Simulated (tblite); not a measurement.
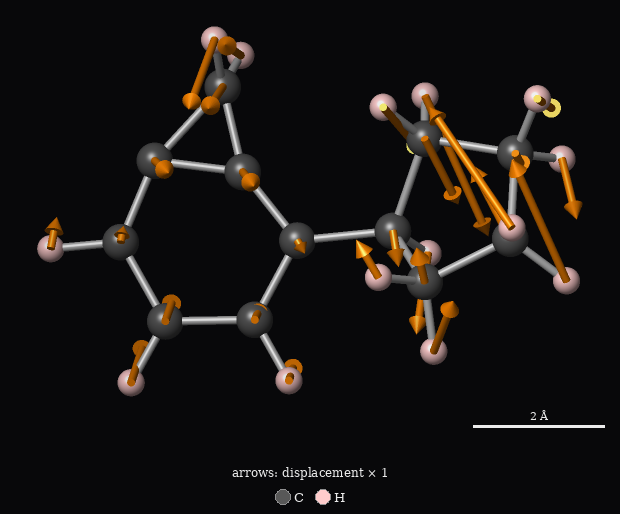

This is a relaxation of C12H14. The starting structure is drawn; orange arrows show the displacements, at their true length. The two geometries are superimposed by the best rigid fit.

A ball-and-stick model, seen at a tilt.

Method: GFN2-xTB geometry optimisation, gas phase (tblite 0.8.0). 

**Atoms of which element are displaced furthest, and by how much?**

Hydrogen: up to 2.53 Å, against 1.67 Å for carbon.

**What did the optimiser do to the structure, and how much energy did it gain?**

The energy falls by 24.7 kcal/mol in 219 geometry steps. An H atom moves most after the best rigid fit: 2.53 Å. By element the largest moves are H 2.53 Å, C 1.67 Å. Some distances before and after: C–C 1.363 → 1.490 Å, C–C 1.543 → 1.489 Å, C–C 1.380 → 1.414 Å, C–C 1.402 → 1.377 Å. Among the angles between lasting bonds that change: C–C–C 104.5° → 124.5°, C–C–C 155.2° → 172.5°, C–C–C 127.6° → 112.5°. Among other motions, torsion angles change about C–C by about 95°.

Time and hardware: the GFN2-xTB geometry optimisation behind this (26 atoms in its input) needed 3.2 s of wall time on 2 threads of Intel Xeon Platinum 8259CL, with a peak memory of 0.18 GiB. The host was shared with other jobs, which can slow a run.
